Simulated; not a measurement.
Band-structure calculation of Si

System: Si (3 atoms in the cell).
Method: DFT PBE, scalar-relativistic, plane waves, PAW, no spin polarisation.

The structure was made by a generator, so it may or may not be a known phase. Figures and captions count atoms from 1; the log counts them from 0 in places.

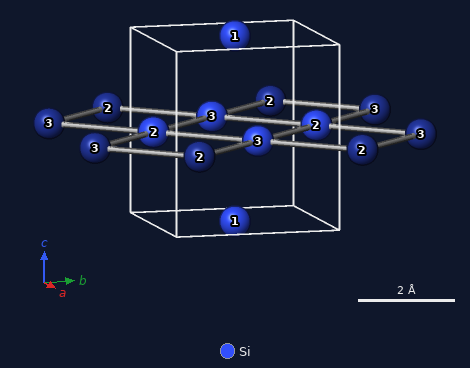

*The input geometry (ball-and-stick view of the cell of the calculation, seen slightly off an axis; neighbours outside the cell are drawn fainter; atoms are numbered from 1 in the order of the input). An atom can appear more than once, as a periodic image.*

Input file:
```yaml
crystal:
  lattice:
    - [3.543578847, 0.0, 0.0]
    - [0.0, 3.543578847, 0.0]
    - [0.0, 0.0, 3.9250641546]
  atoms:
    - { symbol: Si, position: [0.5, 0.5, 0.0] }
    - { symbol: Si, position: [0.5, 0.0, 0.5] }
    - { symbol: Si, position: [0.0, 0.5, 0.5] }
basis:
  ecutwfc: 420
kpoints:
  mp_grid: { grid: [12, 12, 12] }
  band_path:
    path:
      - [[0.0, 0.0, 0.0], [0.0, 0.5, 0.0], [0.5, 0.5, 0.0], [0.0, 0.0, 0.0], [0.0, 0.0, 0.5], [0.0, 0.5, 0.5], [0.5, 0.5, 0.5], [0.0, 0.0, 0.5]]
      - [[0.0, 0.5, 0.0], [0.0, 0.5, 0.5]]
      - [[0.5, 0.5, 0.0], [0.5, 0.5, 0.5]]
    npoints: 14
hamiltonian:
  xc: pbe
scf:
  occupations: { method: gaussian, width: 0.1 }
  n_extra_bands: 7
output:
  forces: true
  stress: true
  eigenvalues: true
  populations: true
  dos: { projected: true, de: 0.02, nscf_kmesh: { grid: [15, 15, 15] } }
  bader: true
  write_density: true
  write_potential: true
  elf: true
  volumetric_format: npy
```

Hardware: 1 thread of AMD EPYC (Zen 5), 160 GiB of memory available, shared host.

Run as:
```bash
dft run input.yaml --threads 1 --pin off --max-ram 2560MiB --backend cpu --events-out ev --progress --plain --runs-dir out
```

The program's output:
```
scf.n_extra_bands = 7 over 6 filled bands (N_el = 12.0): the run solves 13 bands
Engine: dft, x86_64-unknown-linux-gnu
Pseudopotentials: kind: paw
Pseudopotential: Si, paw, valence charge 4, recommended cutoff 420 eV (normal), Si.paw
Functional definition: PBE
  parameter kappa = 0.804
  parameter beta = 0.06672455060314922
  exchange = pbe_x(kappa = kappa, mu = beta*pi^2/3)
  correlation = pbe_c(beta = beta)
Crystal: 3 atoms, lattice volume = 49.287 Å³
Basis set: ecut = 420 eV, 969 PW (Γ), exchange–correlation on 48×48×54 points (8 copies of the dense FFT grid, shifted against one another)
Bands: 13, of which v1, the nominal top of the filled ones, is band 6 counted from 1 (5 counted from 0)
Symmetry: 16 space group operations
Space group: P4/mmm (ITA 123), of the structure as read, at distance tolerance 3.7e-5 Å
k-points: 196 of 1728
Non-local potential: Si, projectors of the file, l = 0: 2, l = 1: 2, l = 2: 2
PAW form: soft (Blöchl's): semilocal exchange-correlation on the pseudo side does not see the compensation charge
PAW one-centre angular grid: Si, 110 points (default); XC on 64 Gauss nodes
Initial density: superposition of atomic densities (neutral atoms: chi_scale 0, normalization atom), corrected by the library's trained network
Initial wavefunctions: pseudopotential atomic-orbital guess
Functional: x = pbe(κ = 0.804, μ = 0.2195149727645171), c = pbe(β = 0.06672455060314922)
SCF iter   1: F=—  HF=-1906.046355 eV  |F-HF|=—  |Δ(HF+E_count)|=         —  Δρ=2.98e-3  dr2=1.04e-2  ethr=1.77e-3  ⟨swp⟩=5.6  Hψ=17218  notcnv=0  defer=30
preconditioner: auto → none  [metal: Δε(μ)=0.029 eV  Ē_g=10.361 eV  σ=0.100 eV  W_gap=0.16  n_scr=6 (ndim 8)  ℏωp=18.3 eV  f_vac=0.000  D(μ)=1.15/eV (n_scr^D=6)  sad-step TF]
SCF iter   2: F=—  HF=-1906.045839 eV  |F-HF|=—  |Δ(HF+E_count)|=   5.16e-4  Δρ=1.99e-3  dr2=5.18e-3  ethr=8.63e-5  ⟨swp⟩=1.0  Hψ=4116  notcnv=0  defer=64
SCF iter   3: F=—  HF=-1906.045125 eV  |F-HF|=—  |Δ(HF+E_count)|=   7.14e-4  Δρ=2.89e-4  dr2=4.94e-5  ethr=4.32e-5  ⟨swp⟩=2.6  Hψ=3237  notcnv=0  defer=64
SCF iter   4: F=—  HF=-1906.045169 eV  |F-HF|=—  |Δ(HF+E_count)|=   4.38e-5  Δρ=6.89e-5  dr2=2.32e-6  ethr=4.11e-7  ⟨swp⟩=2.2  Hψ=3337  notcnv=0  defer=64
iter 5 did not close the SCF: its close was put off for the readings that it lacked (scf_convergence_deferred on its scf_iter line)
SCF iter   5: F=-1906.045169 eV  HF=-1906.045169 eV  |F-HF|=9.77e-9  |Δ(HF+E_count)|=   1.51e-7  Δρ=1.27e-5  dr2=7.91e-8  ethr=1.93e-8  ⟨swp⟩=2.1  Hψ=3309  notcnv=0  defer=64
SCF iter   6: F=-1906.045169 eV  HF=-1906.045169 eV  |F-HF|=3.05e-9  |Δ(HF+E_count)|=   2.65e-8  Δρ=3.24e-6  dr2=4.30e-9  ethr=6.59e-10  ⟨swp⟩=10.7  Hψ=18310  notcnv=0
SCF 1 converged in 6 iterations: F = -1906.045169 eV  dr2 = 4.30e-9
  greatest PAW one-centre occupation: 0.676 electrons in one spin orbital (limit 2), on the Si atom at site 0 (counted from 0), in its partial waves of l = 0
NSCF: frozen V_eff on 129 k-points
NSCF: frozen V_eff on 288 k-points
SCF converged after 6 iterations
Free energy (F): -1906.045169 eV
Harris-Foulkes:  -1906.045169 eV  (|F-HF|=3.05e-9)
Internal energy: -1906.039441 eV  (E = F + TS)
E sigma→0 (E₀):  -1906.042305 eV
Entropy (-TS):   -0.005728 eV (-1.909 meV/atom)
Fermi energy:    8.862862 eV
--- Per-component energies (eV) ---
  E_band       = 39.157608
  E_kinetic    = 122.283863
  E_local      = -36.565869  (includes V_loc(G=0)·N_el)
  E_nonlocal   = 76.401342
  E_hartree    = 12.689585
  E_xc         = -167.005463
  E_vxc        = -142.142761  (∫ρ·V_xc dr)
  E_paw        = -1536.986931  (= ΣΔE_a)
  E_vpaw       = -6.198270  (= ΣTr[D̂ρ^β])
  E_aug_tail   = 0.000019  (compensation charges beyond the density's cutoff)
  E_ewald      = -376.855987
  E_smearing   = -0.005728  (= −TS)
  E_closure    = -0.000000  (closes the sum)
  Σ components = -1906.045169   (vs F -1906.045169, Δ=0.00e0)
--- Forces (eV/Å), atoms counted from 1 ---
  atom   1  Si     0.00000000    -0.00000000     0.00000000
  atom   2  Si    -0.00000000     0.00000000     0.00000000
  atom   3  Si     0.00000000     0.00000000     0.00000000
  max |Σ_I F_I| component: 1.97e-31 eV/Å
--- Stress (GPa, compression-positive) ---
        0.013712       0.000000       0.000000
        0.000000       0.013712       0.000000
        0.000000       0.000000       0.007565
  P = ⅓ Tr σ = 0.0117 GPa (0.117 kbar)
--- Band table (eV; the first three rows and the last of 196) ---
  k-point 0: bands = ["-4.9400", "4.0262", "4.8071", "5.4809", "5.4809", "6.9004", "9.4489", "13.7758", "13.7758", "13.8176", "15.1367", "15.1367", "16.1032"]
  k-point 1: bands = ["-4.8826", "3.0299", "5.5293", "5.5293", "5.8444", "6.9581", "9.5770", "13.0890", "13.0890", "13.4941", "15.7384", "15.7384", "16.1436"]
  k-point 2: bands = ["-4.7129", "1.8167", "5.6712", "5.6712", "7.1172", "7.1294", "10.0206", "12.0446", "12.0446", "12.7472", "15.5906", "16.2599", "16.4245"]
  k-point 195: bands = ["1.2182", "1.8661", "1.8661", "2.0977", "3.6384", "4.4309", "4.4309", "9.6812", "17.6318", "19.1892", "19.1892", "20.0602", "20.1666"]
--- Löwdin populations: 3 sites ---
  site symbol       q [e]
     0     Si      3.9177
     1     Si      3.9233
     2     Si      3.9233
  spilling = 0.019640 (of n_electrons = 12.000000)
--- Bader charges: 3 sites ---
  site symbol  charge [e]  shift [e]
     0     Si      0.0692     0.0008
     1     Si     -0.0346     0.0004
     2     Si     -0.0346     0.0004
  estimated error of the sums over rays = 2.5e-4 e
```

File bader_charges.tsv:
```
# site	symbol	x_ang	y_ang	z_ang	partial_charge_e	electrons	volume_ang3	relative_density_drop	shared_charge_e	partial_wave_shift_e
# quadrature_error_electrons = 2.5e-4
0	Si	1.7718	1.7718	0.0000	0.06915	13.93085	17.24	-	0.06915	0.00082
1	Si	1.7718	0.0000	1.9625	-0.03458	14.03458	16.03	-	-0.03458	0.00041
2	Si	0.0000	1.7718	1.9625	-0.03457	14.03457	16.03	-	-0.03457	0.00041
```

File populations.tsv:
```
# site	symbol	l	j	q
# orbitals = lowdin
# n_electrons = 12.000000
# spilling = 0.019640
0	Si	0_3S	-	1.462394
0	Si	1_3P	-	2.455295
1	Si	0_3S	-	1.303978
1	Si	1_3P	-	2.619337
2	Si	0_3S	-	1.303978
2	Si	1_3P	-	2.619337
```

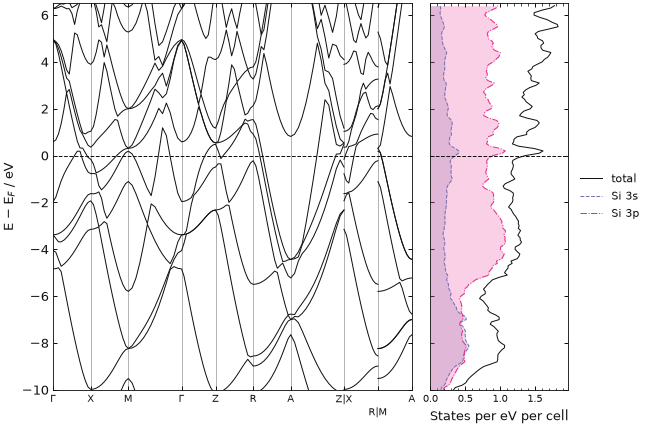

*Band structure along Γ–X–M–Γ–Z–R–A–Z|X–R|M–A and density of states (projected on Löwdin-orthogonalised atomic shells), with energies from the Fermi level.*

Bands cross the Fermi level: a metal at this level of theory.

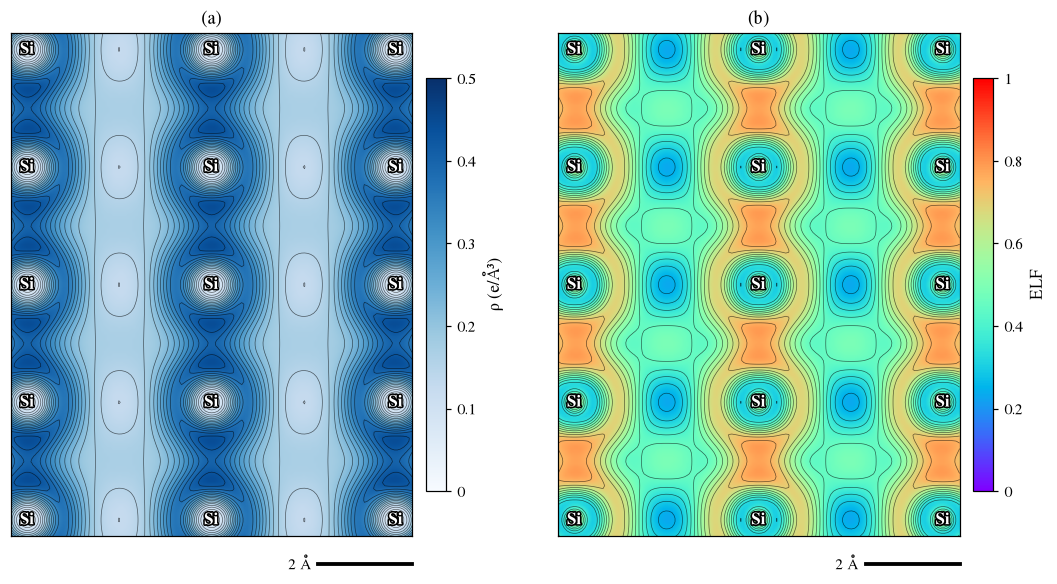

*(a) valence charge density (pseudo); (b) electron localisation function on the (110) plane of the conventional cell.*

The section cuts through Si sites. Si–Si (2.51 Å): the density is about 0.4 e/Å³ at the midpoint, a local maximum along the line; the ELF peaks at about 0.80 between the atoms, which marks localised, shared-pair bonding. Away from the nuclei the density in this plane falls to 0.12 e/Å³ at its lowest. In a PAW calculation such maps are meaningful between the atoms, not at the nuclei.

Key numbers:

| quantity | value |
| --- | --- |
| outcome | converged |
| space group (tolerance 0.01 Å) | P4/mmm (123) |
| electrons treated | 12 |
| free energy | −1906.0452 eV |
| Fermi energy | 8.863 eV |
| gap on the k-point mesh | none (metallic) |
| pressure | 0.01 GPa |
| largest force (length of the vector) | under 0.001 eV/Å |
| wall time | 19 s |
| peak memory | 0.45 GiB |
